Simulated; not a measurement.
## Geometry relaxation of Al

- system: Al (R-3m, 9 atoms in the cell)
- method: DFT, PBEsol, plane waves, PAW

The structure was built on a prototype by a generator; it need not be a known phase. The run did not end well.

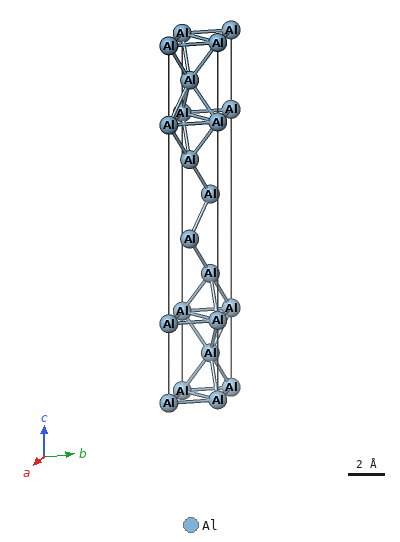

Figure 1. The structure as given in the input (ball-and-stick view of the cell of the calculation, seen slightly off an axis).

What the run reported

```tsv
quantity	value
outcome	stopped at the time limit
space group (tolerance 0.01 Å)	R-3m (166) → P1 (1)
final cell	a = 2.839 Å, b = 2.840 Å, c = 20.989 Å, α = 90.00°, β = 90.01°, γ = 120.00°
hardware	4 threads of Arm Neoverse V1, 24 GiB of memory available, shared host
wall time	2.1 min (CPU time 8.2 min)
peak memory	1.6 GiB
```

Settings chosen away from the usual ones: scf.mixing.algorithm set to anderson; scf.mixing.beta set to 0.05; scf.mixing.ndim set to 4; crystal.symmetry set to {"detect": false}. The run was cut off by its time limit, so the output is incomplete.

Input
```yaml
crystal:
  lattice:
    - [2.8507880184, 0.0, 0.0]
    - [-1.4253940092, 2.4688548448, 0.0]
    - [0.0, 0.0, 20.86337716]
  atoms:
    - { symbol: Al, position: [0.0, 0.0, 0.0] }
    - { symbol: Al, position: [0.3333333333, 0.6666666667, 0.1111111111] }
    - { symbol: Al, position: [0.0, 0.0, 0.2222222222] }
    - { symbol: Al, position: [0.3333333333, 0.6666666667, 0.3333333333] }
    - { symbol: Al, position: [0.6666666667, 0.3333333333, 0.4444444444] }
    - { symbol: Al, position: [0.3333333333, 0.6666666667, 0.5555555556] }
    - { symbol: Al, position: [0.6666666667, 0.3333333333, 0.6666666667] }
    - { symbol: Al, position: [0.0, 0.0, 0.7777777778] }
    - { symbol: Al, position: [0.6666666667, 0.3333333333, 0.8888888889] }
  symmetry: { detect: false }
basis:
  ecutwfc: 420
kpoints:
  mp_grid: { grid: [18, 18, 3] }
hamiltonian:
  xc: pbesol
scf:
  occupations: { method: gaussian, width: 0.1 }
  mixing: { algorithm: anderson, beta: 0.05, ndim: 4 }
output:
  forces: true
  eigenvalues: true
  stress: true
relax:
  adjacent_minimum: "off"
  f_tol: 0.01
  max_steps: 45
  cell: { stress_tol: 0.05 }
```

Command:
```bash
dft run input.yaml --threads 4 --pin off --max-ram 12288MiB --backend cpu --events-out ev --progress --plain --runs-dir out
```

The program's output
```
the start keeps a symmetry that the run doesn't impose, so 9 atoms are moved at random by 1.00e-2 Å, to let the relaxation leave a saddle point. relax.escape_saddle: false keeps them in place
Engine: dft, aarch64-unknown-linux-gnu
Pseudopotentials: kind: paw
Pseudopotential: Al, paw, valence charge 3, recommended cutoff 420 eV (normal), Al.paw
Functional definition: PBEsol
  exchange = pbesol_x
  correlation = pbesol_c
Crystal: 9 atoms, lattice volume = 146.840 Å³
Basis set: ecut = 420 eV, 2853 PW (Γ), exchange–correlation on 40×40×288 points (8 copies of the dense FFT grid, shifted against one another)
Bands: 23, of which v1, the nominal top of the filled ones, is band 14 counted from 1 (13 counted from 0)
Symmetry: 1 space group operations
k-points: 488 of 972 (time reversal used)
Non-local potential: Al, projectors of the file, l = 0: 2, l = 1: 2, l = 2: 1
PAW form: soft (Blöchl's): semilocal exchange-correlation on the pseudo side does not see the compensation charge
PAW frozen core: Al, regenerated for the run's functional, and the local potential with it (the file was generated under x = pbe(κ = 0.804, μ = 0.2195149727645171), c = pbe(β = 0.06672455060314922))
PAW one-centre angular grid: Al, 110 points (default); XC on 64 Gauss nodes
Initial density: superposition of atomic densities (neutral atoms: chi_scale 0, normalization atom), corrected by the library's trained network
Initial wavefunctions: pseudopotential atomic-orbital guess
Functional: x = pbesol(κ = 0.804, μ = 0.12345679012345678), c = pbesol(β = 0.046)
SCF iter   1: F=—  HF=-4720.767731 eV  |F-HF|=—  |Δ(HF+E_count)|=         —  Δρ=1.57e-3  dr2=4.56e-3  ethr=1.77e-3  ⟨swp⟩=6.9  Hψ=63879  notcnv=0  defer=11
preconditioner: auto → Kerker (q_TF=auto, 2.057 Å⁻¹)  [metal: Δε(μ)=0.001 eV  Ē_g=7.467 eV  σ=0.100 eV  W_gap=0.01  n_scr=12 (ndim 4)  ℏωp=15.9 eV  f_vac=0.000  D(μ)=3.55/eV (n_scr^D=12)]
SCF iter   2: F=—  HF=-4720.767844 eV  |F-HF|=—  |Δ(HF+E_count)|=   1.13e-4  Δρ=1.50e-3  dr2=4.20e-3  ethr=1.69e-5  ⟨swp⟩=1.5  Hψ=15781  notcnv=0  defer=14  κ⁻¹=1.0e0(r=1)
SCF iter   3: F=—  HF=-4720.766956 eV  |F-HF|=—  |Δ(HF+E_count)|=   8.88e-4  Δρ=4.90e-4  dr2=4.47e-4  ethr=1.56e-5  ⟨swp⟩=1.0  Hψ=9661  notcnv=0  defer=14  κ⁻¹=4.1e-4(r=2)
SCF iter   4: F=—  HF=-4720.766814 eV  |F-HF|=—  |Δ(HF+E_count)|=   1.42e-4  Δρ=1.50e-4  dr2=4.57e-5  ethr=1.66e-6  ⟨swp⟩=1.8  Hψ=13727  notcnv=0  defer=14  κ⁻¹=6.8e-6(r=3)
SCF iter   5: F=—  HF=-4720.766743 eV  |F-HF|=—  |Δ(HF+E_count)|=   7.05e-5  Δρ=1.04e-4  dr2=1.93e-5  ethr=1.69e-7  ⟨swp⟩=1.0  Hψ=9619  notcnv=0  defer=14  κ⁻¹=5.1e-6(r=3)
SCF iter   6: F=—  HF=-4720.766744 eV  |F-HF|=—  |Δ(HF+E_count)|=   8.98e-7  Δρ=2.44e-5  dr2=1.13e-6  ethr=7.13e-8  ⟨swp⟩=2.0  Hψ=12863  notcnv=0  defer=14  κ⁻¹=3.0e-6(r=3)
SCF iter   7: F=—  HF=-4720.766744 eV  |F-HF|=—  |Δ(HF+E_count)|=   2.66e-7  Δρ=1.99e-5  dr2=5.67e-7  ethr=4.17e-9  ⟨swp⟩=1.9  Hψ=14284  notcnv=0  defer=14  κ⁻¹=3.0e-4(r=3)
SCF iter   8: F=-4720.766744 eV  HF=-4720.766744 eV  |F-HF|=3.99e-9  |Δ(HF+E_count)|=   2.79e-7  Δρ=3.56e-6  dr2=9.16e-9  ethr=3.70e-10  ⟨swp⟩=6.1  Hψ=50519  notcnv=0
SCF 1 converged in 8 iterations: F = -4720.766744 eV  dr2 = 9.16e-9
  greatest PAW one-centre occupation: 0.455 electrons in one spin orbital (limit 2), on the Al atom at site 0 (counted from 0), in its partial waves of l = 0
relax step   1: F+E_penalty+E_count = -4720.76674363 eV  Δ(F+E_penalty+E_count) = +0.000e0 eV  max|allowed force component| = 6.753e-2 eV/Å  Δτ_max = 0.0000 Å  P = -0.104 GPa  Ω = 146.840 Å³  (8 SCF iters, dr2 threshold 1.00e-7 eV, accepted)
Crystal: 9 atoms, lattice volume = 146.553 Å³
Basis set: ecut = 420 eV, 2867 PW (Γ), exchange–correlation on 40×40×288 points (8 copies of the dense FFT grid, shifted against one another)
Initial density: handed on by an earlier stage of this run
Initial wavefunctions: those handed on with the density
iter 1 solved again at ethr=2.40e-5 eV; its pass at ethr=3.10e-3 eV (dr2=6.49e-3 eV) is discarded
SCF iter   1: F=—  HF=-4720.773790 eV  |F-HF|=—  |Δ(HF+E_count)|=         —  Δρ=8.87e-4  dr2=6.58e-3  ethr=2.40e-5  ⟨swp⟩=1.2  Hψ=69167  notcnv=0
preconditioner: auto → Kerker (q_TF=auto, 2.058 Å⁻¹)  [metal: Δε(μ)=0.004 eV  Ē_g=7.486 eV  σ=0.100 eV  W_gap=0.02  n_scr=12 (ndim 4)  ℏωp=15.9 eV  f_vac=0.000  D(μ)=3.32/eV (n_scr^D=12)]
SCF iter   2: F=—  HF=-4720.773713 eV  |F-HF|=—  |Δ(HF+E_count)|=   7.72e-5  Δρ=8.57e-4  dr2=6.02e-3  ethr=2.40e-5  ⟨swp⟩=1.0  Hψ=11224  notcnv=0  κ⁻¹=1.0e0(r=1)
SCF iter   3: F=—  HF=-4720.772800 eV  |F-HF|=—  |Δ(HF+E_count)|=   9.12e-4  Δρ=1.35e-4  dr2=1.26e-4  ethr=2.23e-5  ⟨swp⟩=1.6  Hψ=13005  notcnv=0  κ⁻¹=4.6e-6(r=2)
SCF iter   4: F=—  HF=-4720.772740 eV  |F-HF|=—  |Δ(HF+E_count)|=   6.07e-5  Δρ=2.17e-4  dr2=1.42e-4  ethr=4.66e-7  ⟨swp⟩=1.8  Hψ=13565  notcnv=0  κ⁻¹=7.2e-7(r=3)
SCF iter   5: F=—  HF=-4720.772733 eV  |F-HF|=—  |Δ(HF+E_count)|=   6.86e-6  Δρ=1.98e-4  dr2=1.19e-4  ethr=4.66e-7  ⟨swp⟩=1.0  Hψ=11224  notcnv=0  κ⁻¹=4.0e-6(r=3)
SCF iter   6: F=—  HF=-4720.772700 eV  |F-HF|=—  |Δ(HF+E_count)|=   3.28e-5  Δρ=2.01e-5  dr2=2.35e-6  ethr=4.39e-7  ⟨swp⟩=2.3  Hψ=16407  notcnv=0  κ⁻¹=3.5e-7(r=3)
SCF iter   7: F=—  HF=-4720.772700 eV  |F-HF|=—  |Δ(HF+E_count)|=   1.86e-7  Δρ=1.97e-5  dr2=9.69e-7  ethr=3.33e-9  ⟨swp⟩=5.9  Hψ=48682  notcnv=0  κ⁻¹=1.5e-5(r=3)
SCF iter   8: F=-4720.772700 eV  HF=-4720.772700 eV  |F-HF|=1.37e-8  |Δ(HF+E_count)|=   1.73e-7  Δρ=2.50e-6  dr2=1.74e-8  ethr=3.33e-9  ⟨swp⟩=3.4  Hψ=27227  notcnv=0
SCF 2 converged in 8 iterations: F = -4720.772700 eV  dr2 = 1.74e-8
  greatest PAW one-centre occupation: 0.455 electrons in one spin orbital (limit 2), on the Al atom at site 3 (counted from 0), in its partial waves of l = 0
relax step   2: F+E_penalty+E_count = -4720.77269965 eV  Δ(F+E_penalty+E_count) = -5.956e-3 eV  max|allowed force component| = 1.687e-2 eV/Å  Δτ_max = 0.0134 Å  P = +0.041 GPa  Ω = 146.553 Å³  energy of the carried Pulay correction = +1.137e-4 eV  (8 SCF iters, dr2 threshold 9.00e-7 eV, accepted)
Crystal: 9 atoms, lattice volume = 146.633 Å³
Basis set: ecut = 420 eV, 2855 PW (Γ), exchange–correlation on 40×40×288 points (8 copies of the dense FFT grid, shifted against one another)
iter 1 solved again at ethr=7.34e-7 eV; its pass at ethr=3.10e-3 eV (dr2=1.98e-4 eV) is discarded
SCF iter   1: F=—  HF=-4720.773059 eV  |F-HF|=—  |Δ(HF+E_count)|=         —  Δρ=2.05e-4  dr2=2.10e-4  ethr=7.34e-7  ⟨swp⟩=2.3  Hψ=68590  notcnv=0
preconditioner: auto → Kerker (q_TF=auto, 2.058 Å⁻¹)  [metal: Δε(μ)=0.019 eV  Ē_g=7.486 eV  σ=0.100 eV  W_gap=0.11  n_scr=12 (ndim 4)  ℏωp=15.9 eV  f_vac=0.000  D(μ)=3.31/eV (n_scr^D=12)]
SCF iter   2: F=—  HF=-4720.773056 eV  |F-HF|=—  |Δ(HF+E_count)|=   2.71e-6  Δρ=1.97e-4  dr2=1.92e-4  ethr=7.34e-7  ⟨swp⟩=1.0  Hψ=11224  notcnv=0  κ⁻¹=1.0e0(r=1)
SCF iter   3: F=—  HF=-4720.773017 eV  |F-HF|=—  |Δ(HF+E_count)|=   3.91e-5  Δρ=2.73e-5  dr2=2.20e-6  ethr=7.11e-7  ⟨swp⟩=1.8  Hψ=13737  notcnv=0  κ⁻¹=1.6e-6(r=2)
```

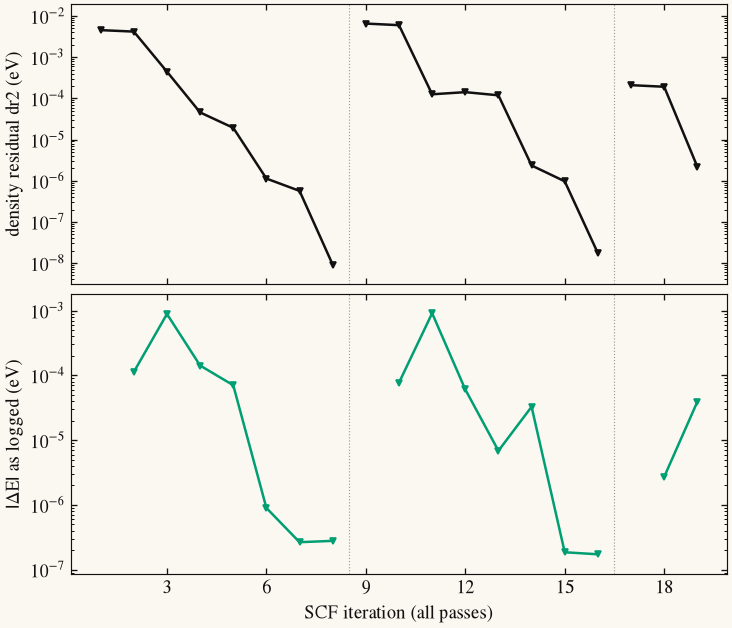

Figure 2. Convergence of the self-consistent field: density residual dr2 and size of the energy change against the SCF iteration. Dotted lines part the SCF passes that the log prints in full.

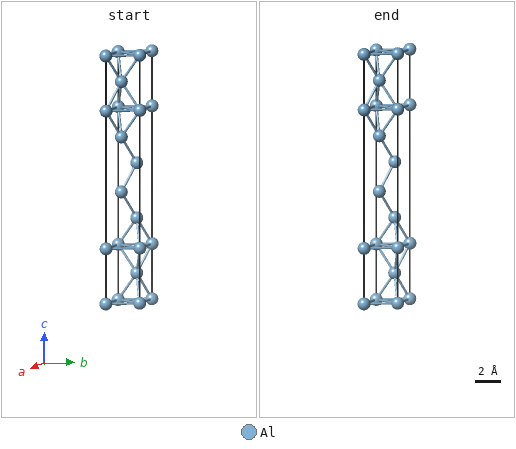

Figure 3. Before (left) and after (right) the relaxation, at one scale (ball-and-stick view of the cell of the calculation, seen slightly off an axis). The run was cut off at its time limit before the relaxation converged, so the last structure is only a point on the way. The energy falls by 0.7 meV per atom in 1 geometry step. Largest force component: 0.068 eV/Å at the start, 0.017 eV/Å at the end. Pressure: −0.10 GPa at the start and 0.04 GPa at the end. Al5 moves most relative to the cell: 0.013 Å. The drawn cell changes as follows: a 2.851 → 2.839 Å (−0.4 %), b 2.851 → 2.840 Å (−0.4 %), c 20.863 → 20.989 Å (+0.6 %); the volume changes by −0.2 %. Among the contacts that change: Al5–Al6 2.834 → 2.861 Å, Al2–Al3 2.839 → 2.863 Å, Al1–Al9 2.830 → 2.843 Å, Al8–Al9 2.847 → 2.860 Å. The space group stays P1 (No. 1). (Atoms are counted from 1 in the order of the input.)

```
Step cancelled. What follows is not a result of the run: it is the report of the last solve that finished, which converged after 8 SCF iterations.
Free energy (F): -4720.772700 eV
Harris-Foulkes:  -4720.772700 eV  (|F-HF|=1.37e-8)
Internal energy: -4720.756168 eV  (E = F + TS)
E sigma→0 (E₀):  -4720.764434 eV
Entropy (-TS):   -0.016531 eV (-1.837 meV/atom)
Fermi energy:    7.984329 eV
--- Per-component energies (eV) ---
  E_band       = 96.398604
  E_kinetic    = 207.022303
  E_local      = 89.561192  (includes V_loc(G=0)·N_el)
  E_nonlocal   = 94.001741
  E_hartree    = 0.917984
  E_xc         = -355.365998
  E_vxc        = -263.330019  (∫ρ·V_xc dr)
  E_paw        = -4092.548871  (= ΣΔE_a)
  E_vpaw       = -32.692570  (= ΣTr[D̂ρ^β])
  E_aug_tail   = -0.000023  (compensation charges beyond the density's cutoff)
  E_ewald      = -664.516748
  E_core_change = 0.172251  (= ΣΔE_core)
  E_smearing   = -0.016531  (= −TS)
  E_closure    = 0.000000  (closes the sum)
  Σ components = -4720.772700   (vs F -4720.772700, Δ=0.00e0)
--- Forces (eV/Å), atoms counted from 1 ---
  atom   1  Al    -0.00131917     0.00514498    -0.01143743
  atom   2  Al    -0.00084682    -0.00314966     0.01687272
  atom   3  Al     0.00167738    -0.00053065    -0.01252260
  atom   4  Al    -0.00002294     0.00009190     0.00077242
  atom   5  Al    -0.00199394     0.00131798     0.01089384
  atom   6  Al    -0.00046230    -0.00267224    -0.00833215
  atom   7  Al     0.00172070     0.00282240    -0.00419787
  atom   8  Al     0.00020476    -0.00230198     0.00962850
  atom   9  Al     0.00104230    -0.00072282    -0.00167598
  max |Σ_I F_I| component: 1.45e-6 eV/Å
--- Stress (GPa, compression-positive) ---
       -0.094500       0.006079       0.005220
        0.006079      -0.095937       0.001625
        0.005220       0.001625       0.123270
  P = ⅓ Tr σ = -0.0224 GPa (-0.224 kbar)
--- Band table (eV; the first three rows and the last of 488) ---
  k-point 0: bands = ["-3.1938", "-2.8593", "-2.8580", "-1.8582", "-1.8550", "-0.2221", "-0.1854", "2.0781", "2.0785", "4.9730", "4.9733", "8.4158", "8.4427", "12.4050", "12.4063", "16.7598", "16.7598", "18.8699", "18.8701", "18.8718", "18.8730", "19.1135", "19.1144"]
  k-point 1: bands = ["-3.1565", "-3.0447", "-2.5992", "-2.2628", "-1.3773", "-0.8262", "0.4887", "1.2497", "2.9686", "3.9521", "6.0631", "7.2158", "9.7007", "11.0275", "13.8287", "15.2866", "18.2061", "18.8667", "18.8690", "18.9106", "18.9124", "19.0014", "19.0029"]
  k-point 2: bands = ["-3.1183", "-2.7840", "-2.7827", "-1.7834", "-1.7803", "-0.1483", "-0.1115", "2.1506", "2.1509", "5.0438", "5.0442", "8.4830", "8.5104", "12.4633", "12.4655", "16.6693", "16.7453", "17.3699", "17.4556", "17.5361", "17.8240", "18.0944", "18.1057"]
  k-point 487: bands = ["2.7903", "2.8100", "2.9168", "2.9472", "3.3341", "3.3383", "3.6228", "3.6398", "4.3264", "4.6263", "5.1169", "5.3236", "6.3088", "6.4070", "7.0846", "7.1634", "8.7257", "8.8640", "9.7005", "9.8294", "11.6887", "11.7939", "12.6939"]
End of that report.
Error: SIGTERM received: cancelled by the caller after 3 completed SCF iterations
```

Trajectory as extended XYZ (Å, eV, eV/Å), 2 frames, from step=1 to step=2
```
9
Lattice="2.8508 0.0000 0.0000 -1.4254 2.4689 0.0000 0.0000 0.0000 20.8634" Properties=species:S:1:pos:R:3:forces:R:3 step=1 energy=-4720.76674 pressure_GPa=-0.10
Al    0.0009   -0.0097   -0.0021   -0.0021   0.0118   0.0437
Al    0.0019    1.6547    2.3224   -0.0043  -0.0102  -0.0666
Al   -0.0043    0.0083    4.6399    0.0063   0.0008   0.0585
Al    0.0012    1.6525    6.9619   -0.0004  -0.0013  -0.0101
Al    1.4314    0.8268    9.2796   -0.0055   0.0053  -0.0675
Al   -0.0008    1.6558   11.5893   -0.0009  -0.0085   0.0588
Al    1.4168    0.8234   13.9039    0.0035   0.0082   0.0222
Al   -0.0074    0.0068   16.2272   -0.0003  -0.0055  -0.0397
Al    1.4192    0.8223   18.5530    0.0038  -0.0007   0.0008
9
Lattice="2.8394 -0.0001 -0.0003 -1.4198 2.4591 0.0001 -0.0024 -0.0005 20.9894" Properties=species:S:1:pos:R:3:forces:R:3 step=2 energy=-4720.77270 pressure_GPa=0.04
Al    0.0004   -0.0034    0.0039   -0.0013   0.0051  -0.0114
Al   -0.0002    1.6431    2.3266   -0.0008  -0.0032   0.0169
Al   -0.0024    0.0055    4.6743    0.0017  -0.0005  -0.0125
Al   -0.0011    1.6442    6.9985    0.0000   0.0001   0.0008
Al    1.4198    0.8241    9.3230   -0.0020   0.0013   0.0109
Al   -0.0042    1.6460   11.6705   -0.0005  -0.0027  -0.0083
Al    1.4118    0.8231   13.9959    0.0017   0.0028  -0.0042
Al   -0.0069    0.0055   16.3201    0.0002  -0.0023   0.0096
Al    1.4145    0.8208   18.6661    0.0010  -0.0007  -0.0017
```
